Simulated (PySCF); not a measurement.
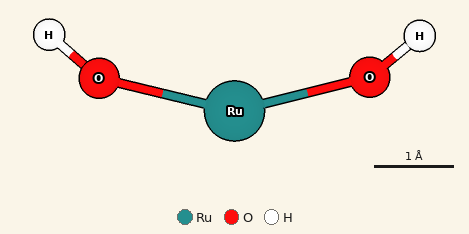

Figure 1. The structure (ball-and-stick view, seen on its broad side). Sticks mark near contacts. Bond lengths as drawn: H–O 0.96 Å and O–Ru 1.79 Å.

**Frequency calculation of RuH2O2**

- system: RuH2O2
- method: RKS-based PBE0, Ru def2-TZVP with ECP28, O def2-TZVP, H def2-TZVP; non-relativistic Hamiltonian with a scalar-relativistic core potential; density fitting (PySCF 2.14.0)

**Input file**
```python
from pyscf import gto, scf, dft
mol = gto.M(atom='''
Ru     0.000000     0.000000    -0.118585
O      1.738545    -0.120997     0.306434
O     -1.738545     0.120997     0.306434
H      2.271796    -0.708888     0.849068
H     -2.271796     0.708888     0.849068''',
    basis={'Ru': 'def2-TZVP', 'O': 'def2-TZVP', 'H': 'def2-TZVP'},
    ecp={'Ru': 'def2-TZVP'},
    charge=0, spin=0)
mf = dft.RKS(mol, xc='PBE0')
mf.grids.atom_grid = (75, 302)
aux = {'Ru': 'def2-universal-JKFIT', 'O': 'def2-universal-JKFIT', 'H': 'def2-universal-JKFIT'}
mf = mf.density_fit(auxbasis=aux)
mf.conv_tol = 1e-09
mf.diis_space = 10
mf.max_cycle = 60
mf.verbose = 4
mf.kernel()
```

The script is an equivalent of the set-up of the self-consistent field. The run itself was carried out by a driver, which started from the orbitals of the step before it where there was one and computed the further properties.

Launched with:
```bash
OMP_NUM_THREADS=4 python axn.py task.json out
```

**The program's output**
```
init E= -246.388626502333
  HOMO = -0.213000973908743  LUMO = -0.10259073747984  gap/eV = 3.00442
cycle= 1 E= -246.388626502332  delta_E= 6.82e-13  |g|= 5.56e-07  |ddm|= 6.11e-07
  HOMO = -0.213001116756893  LUMO = -0.102590854093833  gap/eV = 3.00442
Extra cycle  E= -246.388626502333  delta_E= -1.14e-13  |g|= 1.46e-06  |ddm|= 1.16e-06
converged SCF energy = -246.388626502333
```

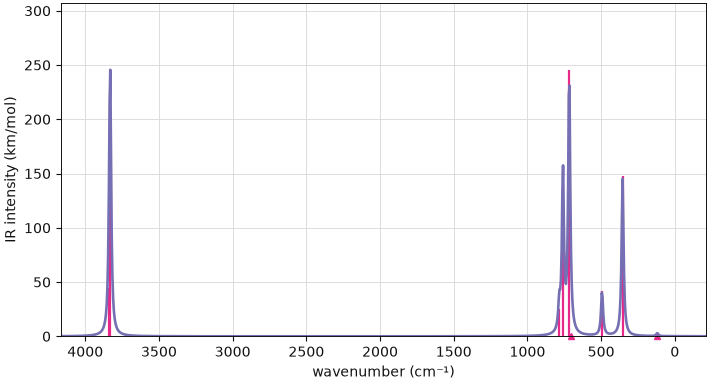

Figure 2. Harmonic infrared spectrum, unscaled: sticks (degenerate modes added up, dark ones marked on the axis) with a Lorentzian envelope of 16 cm⁻¹ full width, scaled to the tallest stick. 9 modes from 119 to 3837 cm⁻¹, none imaginary. The strongest line is at 717 cm⁻¹ (246 km/mol). All modes, in cm⁻¹ (km/mol): 119 (2.8), 354 (148), 494 (42), 703 (1.9), 717 (246), 759 (152), 784 (25), 3831 (224), 3837 (44).

**Key numbers**

```tsv
quantity	value
outcome	converged
total energy	−246.388627 hartree
HOMO	−5.80 eV
LUMO	−2.79 eV
zero-point energy	0.026423 hartree
dipole moment	1.23 D
wavenumbers, lowest and highest	119 and 3837 cm⁻¹
hardware	4 threads of Arm Neoverse V2, 24 GiB of memory available, shared host
wall time	51 s (CPU time 2.7 min)
peak memory	1.5 GiB
```
